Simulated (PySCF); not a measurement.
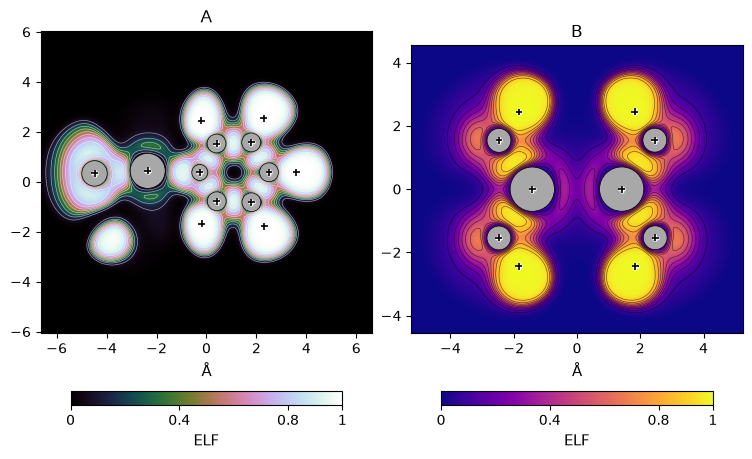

The ELF of 2 systems, each on a plane through atoms (crosses mark nuclei in the plane; grey discs cover the cores).

Level of theory: PBE0/pcSseg-1, SCF density, gas phase, non-relativistic in PySCF.

System 1: Cl4Si···C5H5N···C5H5N, the plane of atoms C4, C5 and H10. Geometry: PBE0-D3(BJ)/def2-SVP.

```yaml
atoms:
  - { symbol: Si, position_ang: [-1.4679, -0.0553, -1.4789] }
  - { symbol: N, position_ang: [-1.3756, -0.0350, 0.6062] }
  - { symbol: C, position_ang: [-0.6167, 0.8382, 1.2785] }
  - { symbol: C, position_ang: [-0.5879, 0.8779, 2.6656] }
  - { symbol: C, position_ang: [-1.3883, -0.0098, 3.3787] }
  - { symbol: C, position_ang: [-2.1859, -0.9056, 2.6726] }
  - { symbol: C, position_ang: [-2.1503, -0.8917, 1.2849] }
  - { symbol: H, position_ang: [-0.0451, 1.5404, 0.6707] }
  - { symbol: H, position_ang: [0.0493, 1.6062, 3.1692] }
  - { symbol: H, position_ang: [-1.3958, 0.0010, 4.4711] }
  - { symbol: H, position_ang: [-2.8379, -1.6156, 3.1831] }
  - { symbol: H, position_ang: [-2.7495, -1.5717, 0.6784] }
  - { symbol: Cl, position_ang: [-1.3119, -0.0766, -3.6077] }
  - { symbol: N, position_ang: [0.6162, 0.0042, -1.3623] }
  - { symbol: C, position_ang: [1.3096, -0.8148, -0.5628] }
  - { symbol: C, position_ang: [2.6966, -0.8017, -0.5169] }
  - { symbol: C, position_ang: [3.3879, 0.0807, -1.3423] }
  - { symbol: C, position_ang: [2.6604, 0.9191, -2.1816] }
  - { symbol: C, position_ang: [1.2738, 0.8553, -2.1610] }
  - { symbol: H, position_ang: [0.7209, -1.5171, 0.0284] }
  - { symbol: H, position_ang: [3.2183, -1.4863, 0.1534] }
  - { symbol: H, position_ang: [4.4801, 0.1097, -1.3363] }
  - { symbol: H, position_ang: [3.1531, 1.6222, -2.8543] }
  - { symbol: H, position_ang: [0.6509, 1.4891, -2.7930] }
  - { symbol: Cl, position_ang: [-3.5977, -0.1083, -1.3459] }
  - { symbol: Cl, position_ang: [-1.3930, 2.1314, -1.3558] }
  - { symbol: Cl, position_ang: [-1.2663, -2.2316, -1.3214] }
```

System 2: C4H12S2Si2, the plane of atoms C2, Si1 and C3. Geometry: PBE0-D3(BJ)/def2-SVP.

```yaml
atoms:
  - { symbol: Si, position_ang: [-0.6293, -0.7994, 0.9889] }
  - { symbol: C, position_ang: [-1.1272, -2.5805, 0.7311] }
  - { symbol: C, position_ang: [-1.0525, -0.2198, 2.7128] }
  - { symbol: S, position_ang: [1.4652, -0.4847, 0.5401] }
  - { symbol: Si, position_ang: [0.6151, 0.8047, -0.9771] }
  - { symbol: C, position_ang: [1.0371, 0.2155, -2.6976] }
  - { symbol: C, position_ang: [1.1140, 2.5863, -0.7271] }
  - { symbol: S, position_ang: [-1.4797, 0.4931, -0.5247] }
  - { symbol: H, position_ang: [-0.8783, -2.9055, -0.2888] }
  - { symbol: H, position_ang: [-0.6022, -3.2340, 1.4461] }
  - { symbol: H, position_ang: [-2.2121, -2.7005, 0.8811] }
  - { symbol: H, position_ang: [-0.5090, -0.8185, 3.4612] }
  - { symbol: H, position_ang: [-0.7771, 0.8367, 2.8419] }
  - { symbol: H, position_ang: [-2.1330, -0.3263, 2.8996] }
  - { symbol: H, position_ang: [0.5029, 0.8170, -3.4501] }
  - { symbol: H, position_ang: [0.7518, -0.8382, -2.8250] }
  - { symbol: H, position_ang: [2.1193, 0.3113, -2.8807] }
  - { symbol: H, position_ang: [0.6144, 3.2338, -1.4652] }
  - { symbol: H, position_ang: [2.2033, 2.6973, -0.8489] }
  - { symbol: H, position_ang: [0.8397, 2.9257, 0.2819] }
```

Match each panel to its system.

Panel A is system 1, Cl4Si···C5H5N···C5H5N: the plane holds Si, N, C, H and Cl. Si1···N2 (2.09 Å): the ELF peaks at about 0.95 between the atoms. Panel B is system 2, C4H12S2Si2: the plane holds Si, C and H. C–Si (1.87 Å): the ELF peaks at about 0.95 between the atoms: localised, covalent bonding.

Cost: of two timed runs behind this (PBE0/pcSseg-1 NMR shielding; inputs of 20 to 27 atoms), the shorter needed 34 s of wall time and the longer 3.7 min, on 2 threads of AMD EPYC 7R43 or Intel Xeon Platinum 8488C. The hosts were shared, so the times are rough.
